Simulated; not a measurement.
# V(110) + 3 layers Cr(110) / 5.0 Å vacuum / V(110): current against voltage, part 2 of 2

Wanted: I(V), the biased transmission and the potential profile of V(110) + 3 layers Cr(110) / 5.0 Å vacuum / V(110).

unnamed code; plane-wave DFT, PBE, PAW files; density and current solved under bias between two reservoirs (Landauer), atoms on ideal sites; PAW set soft_1.

So far: The starting structure; The bias sweep.

### Step 2. The bias sweep (continued)

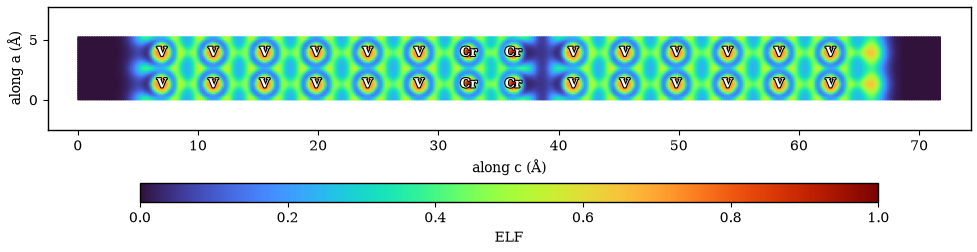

ELF in the ca plane at fractional y = 0.000, with atoms of V and Cr within 0.2 Å of it. It is the smooth field of the valence electrons, not physical close to the nuclei. The map starts off the cell's origin, so that atoms lie inside it.

The biased cycles converged, and the potential of a lead differs from one period to the next by at most 55 meV, more than the few hundredths of an eV wanted.

By hand: at 1 V the transmission averages 0.0574 per spin between −V/2 and V/2, so I ≈ G0 T V = 7.748×10⁻⁵ S × 0.0574 × 1 V = 4.4e-6 A, against 4.5e-6 A from the program's sum.

### Step 3. Slope of the curve

This step: plane-wave DFT, PBE, PAW files; density and current solved under bias between two reservoirs (Landauer), differences of the sweep; PAW set soft_1.

dI/dV by differences against bias:

```csv
bias (V),dI/dV by differences (G0 a cell)
-0.750,0.00606
-0.250,0.0713
0.250,0.0823
0.750,0.0327
```

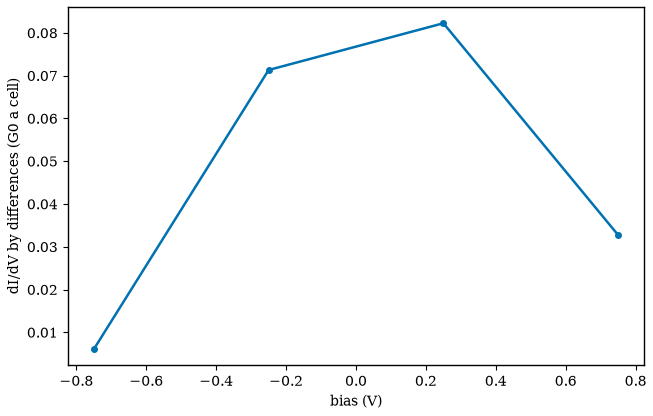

dI/dV by differences against bias.

Rectification, by row:

```
|V| (V)  I(+V) / |I(-V)|
    0.5            1.153
      1            1.486
```

### Step 4. The same junction, with changed settings

The run is repeated with changed settings as a check of sensitivity.

This step: plane-wave DFT, PBE, PAW files; density and current solved under bias between two reservoirs (Landauer), atoms on ideal sites; changed: output.current_voltage.kmesh = [9, 9]; PAW set soft_1.

File input.yaml:

```yaml
crystal:
  lattice:
    - [1.513, -2.1397051199, 0.0]
    - [1.513, 2.1397051199, 0.0]
    - [0.0, 0.0, 71.7738637686]
  atoms:
    - { symbol: V, position: [0.0, 0.0, 0.097528538] }
    - { symbol: V, position: [0.5, 0.5, 0.1273402969] }
    - { symbol: V, position: [0.0, 0.0, 0.1571520557] }
    - { symbol: V, position: [0.5, 0.5, 0.1869638146] }
    - { symbol: V, position: [0.0, 0.0, 0.2167755735] }
    - { symbol: V, position: [0.5, 0.5, 0.2465873324] }
    - { symbol: V, position: [0.0, 0.0, 0.2763990912] }
    - { symbol: V, position: [0.5, 0.5, 0.3062108501] }
    - { symbol: V, position: [0.0, 0.0, 0.336022609] }
    - { symbol: V, position: [0.5, 0.5, 0.3658343678] }
    - { symbol: V, position: [0.0, 0.0, 0.3956461267] }
    - { symbol: V, position: [0.5, 0.5, 0.4254578856] }
    - { symbol: Cr, position: [0.0, 0.0, 0.4532667866] }
    - { symbol: Cr, position: [0.5, 0.5, 0.4790728298] }
    - { symbol: Cr, position: [0.0, 0.0, 0.504878873] }
    - { symbol: V, position: [0.0, 0.0, 0.5745421144] }
    - { symbol: V, position: [0.5, 0.5, 0.6043538733] }
    - { symbol: V, position: [0.0, 0.0, 0.6341656322] }
    - { symbol: V, position: [0.5, 0.5, 0.663977391] }
    - { symbol: V, position: [0.0, 0.0, 0.6937891499] }
    - { symbol: V, position: [0.5, 0.5, 0.7236009088] }
    - { symbol: V, position: [0.0, 0.0, 0.7534126676] }
    - { symbol: V, position: [0.5, 0.5, 0.7832244265] }
    - { symbol: V, position: [0.0, 0.0, 0.8130361854] }
    - { symbol: V, position: [0.5, 0.5, 0.8428479443] }
    - { symbol: V, position: [0.0, 0.0, 0.8726597031] }
    - { symbol: V, position: [0.5, 0.5, 0.902471462] }
kpoints:
  mp_grid: { grid: [8, 8, 1] }
hamiltonian:
  xc: pbe
  pseudopotentials: { kind: paw, paw: { folder: soft_1 } }
scf:
  occupations: { method: fermi_dirac, width: 0.1 }
  max_iter: 80
output:
  current_voltage:
    leads: [[5, 7], [20, 22]]
    bias: [0.5, -0.5, 1.0, -1.0]
    kmesh: [9, 9]
    de: 0.036
    electrode_ends: [14, 15]
  write_potential: true
  write_density: true
  volumetric_format: npy
```

On the command line:

```console
> dft run input.yaml --threads 4 --pin off --max-ram 15360MiB --backend cpu --events-out ev --progress --plain --runs-dir out
```

Numbers of over 12 decimals in the logs are rounded to 6 here.

The program printed:

```text
[...]
Crystal: 27 atoms, lattice volume = 464.718 Å³
Basis set: ecut = 420 eV, 9101 PW (Γ)
Bands: 213, of which v1, the nominal top of the filled ones, is band 177 counted from 1 (176 counted from 0)
Symmetry: 4 space group operations
[...]
k-points: 21 of 64
[...]
SCF iter   1: F=—  HF=-80066.004385 eV  |F-HF|=—  |Δ(HF+E_count)|=         —  Δρ=1.98e-1  dr2=8.63e3  ethr=3.10e-3  ⟨swp⟩=8.9  Hψ=19258  notcnv=0
[...]
SCF iter  16: F=-80027.362163 eV  HF=-80027.362163 eV  |F-HF|=8.03e-8  |Δ(HF+E_count)|=   1.38e-8  Δρ=1.76e-6  dr2=8.84e-8  ethr=2.82e-11  ⟨swp⟩=26.8  Hψ=27163  notcnv=0
SCF 1 converged in 16 iterations: F = -80027.362163 eV  dr2 = 8.84e-8
[...]
bias +0 V, iteration  1: dr2 1.87e-1 eV, mean Fermi level 12.0533 eV
bias +0 V, iteration  2: dr2 1.53e-3 eV, mean Fermi level 12.0545 eV
bias +0 V, iteration  3: dr2 7.95e-4 eV, mean Fermi level 12.0529 eV
bias +0 V, iteration  4: dr2 1.54e-4 eV, mean Fermi level 12.0538 eV
bias +0 V, iteration  5: dr2 3.55e-5 eV, mean Fermi level 12.0540 eV
bias +0 V, iteration  6: dr2 3.25e-6 eV, mean Fermi level 12.0541 eV
bias +0 V, iteration  7: dr2 6.18e-8 eV, mean Fermi level 12.0541 eV
bias +0.5 V, iteration  1: dr2 2.97e3 eV, mean Fermi level 12.0719 eV
bias +0.5 V, iteration  2: dr2 6.14e2 eV, mean Fermi level 12.0479 eV
bias +0.5 V, iteration  3: dr2 2.84e1 eV, mean Fermi level 12.0368 eV
bias +0.5 V, iteration  4: dr2 3.82e-2 eV, mean Fermi level 12.0382 eV
bias +0.5 V, iteration  5: dr2 5.22e-3 eV, mean Fermi level 12.0376 eV
bias +0.5 V, iteration  6: dr2 7.76e-4 eV, mean Fermi level 12.0377 eV
bias +0.5 V, iteration  7: dr2 9.78e-4 eV, mean Fermi level 12.0376 eV
bias +0.5 V, iteration  8: dr2 5.69e-5 eV, mean Fermi level 12.0375 eV
bias +0.5 V, iteration  9: dr2 6.20e-6 eV, mean Fermi level 12.0374 eV
bias +0.5 V, iteration 10: dr2 3.03e-7 eV, mean Fermi level 12.0374 eV
bias +0.5 V, iteration 11: dr2 2.05e-7 eV, mean Fermi level 12.0374 eV
bias +0.5 V, iteration 12: dr2 1.94e-8 eV, mean Fermi level 12.0374 eV
bias -0.5 V, iteration  1: dr2 1.73e-1 eV, mean Fermi level 12.0712 eV
bias -0.5 V, iteration  2: dr2 7.59e-2 eV, mean Fermi level 12.0723 eV
bias -0.5 V, iteration  3: dr2 1.15e-2 eV, mean Fermi level 12.0708 eV
bias -0.5 V, iteration  4: dr2 8.07e-4 eV, mean Fermi level 12.0716 eV
bias -0.5 V, iteration  5: dr2 2.68e-4 eV, mean Fermi level 12.0715 eV
bias -0.5 V, iteration  6: dr2 7.65e-5 eV, mean Fermi level 12.0716 eV
bias -0.5 V, iteration  7: dr2 1.02e-5 eV, mean Fermi level 12.0716 eV
bias -0.5 V, iteration  8: dr2 8.61e-7 eV, mean Fermi level 12.0716 eV
bias -0.5 V, iteration  9: dr2 1.25e-7 eV, mean Fermi level 12.0716 eV
bias -0.5 V, iteration 10: dr2 1.63e-8 eV, mean Fermi level 12.0716 eV
bias +1 V, iteration  1: dr2 2.13e0 eV, mean Fermi level 12.0167 eV
bias +1 V, iteration  2: dr2 1.41e0 eV, mean Fermi level 12.0195 eV
bias +1 V, iteration  3: dr2 1.47e-1 eV, mean Fermi level 12.0179 eV
bias +1 V, iteration  4: dr2 4.92e-2 eV, mean Fermi level 12.0184 eV
bias +1 V, iteration  5: dr2 8.70e-3 eV, mean Fermi level 12.0173 eV
bias +1 V, iteration  6: dr2 1.24e-3 eV, mean Fermi level 12.0176 eV
bias +1 V, iteration  7: dr2 4.60e-5 eV, mean Fermi level 12.0176 eV
bias +1 V, iteration  8: dr2 2.01e-5 eV, mean Fermi level 12.0176 eV
bias +1 V, iteration  9: dr2 5.67e-6 eV, mean Fermi level 12.0176 eV
bias +1 V, iteration 10: dr2 3.60e-7 eV, mean Fermi level 12.0176 eV
bias +1 V, iteration 11: dr2 9.93e-8 eV, mean Fermi level 12.0176 eV
bias -1 V, iteration  1: dr2 6.46e0 eV, mean Fermi level 12.0892 eV
bias -1 V, iteration  2: dr2 2.36e0 eV, mean Fermi level 12.0926 eV
bias -1 V, iteration  3: dr2 6.22e-1 eV, mean Fermi level 12.0906 eV
bias -1 V, iteration  4: dr2 2.64e-1 eV, mean Fermi level 12.0919 eV
bias -1 V, iteration  5: dr2 1.88e-2 eV, mean Fermi level 12.0901 eV
bias -1 V, iteration  6: dr2 2.73e-3 eV, mean Fermi level 12.0902 eV
bias -1 V, iteration  7: dr2 1.30e-3 eV, mean Fermi level 12.0906 eV
bias -1 V, iteration  8: dr2 1.16e-4 eV, mean Fermi level 12.0905 eV
bias -1 V, iteration  9: dr2 9.64e-6 eV, mean Fermi level 12.0905 eV
bias -1 V, iteration 10: dr2 1.60e-6 eV, mean Fermi level 12.0905 eV
bias -1 V, iteration 11: dr2 2.46e-7 eV, mean Fermi level 12.0905 eV
bias -1 V, iteration 12: dr2 4.81e-8 eV, mean Fermi level 12.0905 eV
transmission: 110 of 1025 steps passed
transmission: 205 of 1025 steps passed
[...]
transmission: 1025 of 1025 steps passed
[...]
SCF converged after 16 iterations
Free energy (F): -80027.362163 eV
[...]
Internal energy: -80025.904502 eV  (E = F + TS)
E sigma→0 (E₀):  -80026.633332 eV
Entropy (-TS):   -1.457661 eV (-53.987 meV/atom)
Fermi energy:    12.050432 eV
[...]
--- Band table (eV; the first three rows and the last of 21) ---
  k-point 0: bands = [... 173 lower, 12.3036, 12.3146, 12.3318, 12.3423, 12.3457, 12.3508, 12.4052, 12.4063, ... 32 higher]
  k-point 1: bands = [... 173 lower, 12.0910, 12.0980, 12.1229, 12.1778, 12.1827, 12.1985, 12.2316, 12.2414, ... 32 higher]
  k-point 2: bands = [... 173 lower, 11.6901, 11.6984, 11.7287, 11.7386, 11.7918, 11.8047, 11.8433, 11.8460, ... 32 higher]
  k-point 20: bands = [... 173 lower, 12.9954, 13.0514, 13.0538, 13.0551, 13.3137, 13.3997, 13.4804, 13.4923, ... 32 higher]
--- Current–voltage curve ---
[...]
electrodes : end at 36.24 and 41.24 Å
  density    : 436 bands, filled at a thermal energy of 1.000e-1 eV; current at 300 K
[...]
+0      0.0000e0                   -             0.0000e0        0.0000e0     +0.000            0.00e0           32.8   7
      +0.5     2.8403e-6                   -            2.8055e-6       2.6270e-7     +0.465           4.79e-3           37.9   12
      -0.5    -2.8558e-6                   -           -2.8331e-6       5.4430e-7     -0.467          -2.76e-3           33.7   10
        +1     4.6244e-6                   -            4.6472e-6       7.9208e-8     +0.936           5.03e-3           52.7   11
        -1    -2.7547e-6                   -           -2.7425e-6       2.0942e-7     -0.961          -3.10e-3           55.5   12
  At 0 V the conductance is 9.3715e-6 S, 1.4474e14 S/m².
```

Elapsed: 41 min, on 4 threads of Arm Neoverse V1, shared host; peak memory 6.7 GiB.

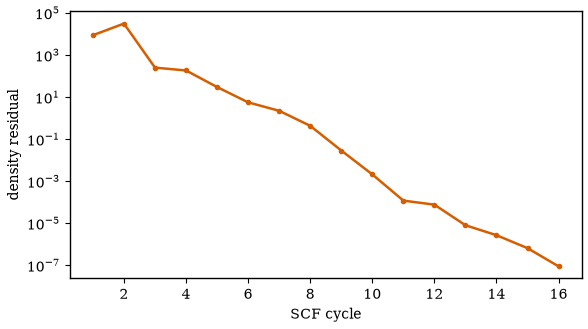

Residual by cycle in this run.

The run finished with changed settings (output.current_voltage.kmesh = [9, 9]); it serves as a test.

The two runs compared:

```
                                      quantity   this run  sound run  difference
                     conductance at 0 V (S/m²)   1.447e14   1.588e14     -1.4e13
              conductance at 0 V per cell (G₀)    0.12095    0.13266     -0.0117
                          current at 0.5 V (A)   2.840e-6   3.187e-6     -3.5e-7
                         current at -0.5 V (A)  -2.856e-6  -2.763e-6     -9.3e-8
                            current at 1 V (A)   4.624e-6   4.455e-6      1.7e-7
                           current at -1 V (A)  -2.755e-6  -2.998e-6      2.4e-7
I/V at the lowest positive bias, per cell (G₀)   0.073317   0.082260    -0.00894
```

One result that differs is the I/V at the lowest positive bias, per cell, 0.0733 G₀ against 0.0823 G₀.

### Step 5. Outcome

```json
{
  "conductance at 0 V": "1.6e14 S/m²",
  "current density at -1 V": "-4.63e13 A/m²",
  "current density at -0.5 V": "-4.27e13 A/m²",
  "current density at 0.5 V": "4.92e13 A/m²",
  "current density at 1 V": "6.88e13 A/m²",
  "voltage drop at 1 V": "0.936 V"
}
```

**Reading.** The junction passes 6.9e13 A/m² at 1 V and has a conductance of 1.6e14 S/m² at 0 V. With 0.13 G0 per surface cell the junction lies between tunnelling and contact. 93.6 % of the bias falls between the cuts in the two leads at 1 V, the rest at the reservoirs. From 0.5 to 1 V in size, I/V changes by a factor of 0.70 on the positive branch (sublinear) and 0.54 on the negative one (sublinear). The conductance at 0 V is 1.6 times I/V at 0.5 V: the 0 V transmission averaged over ±0.25 eV is 0.12; the step from there to 0.082 is the change of the transmission under bias. At ±1 V the current is 1.5 times larger when the lower lead has the higher Fermi level, and the half mesh gives the same sense (1.7). The leads' potential fails to repeat by up to 55 meV, more than the few hundredths of an eV wanted. On every other k-point the current differs by up to 11 % (at 0.5 V), so the mesh isn't converged. The runs have no spin polarisation, although Cr can order magnetically, which would change the channels. Cr(110) is stretched by 4.9 % in plane to fit V(110), at its own atomic volume.

[Logs are printed without paths, hosts, clocks, repeated set-up lines and the standing remarks that a program may print on its own settings, such as how far it seeks lower states.]

[Hosts, paths, dates, database ids (printed as entryN), source tags and the programs' standing remarks are cut or masked in the printed files.]
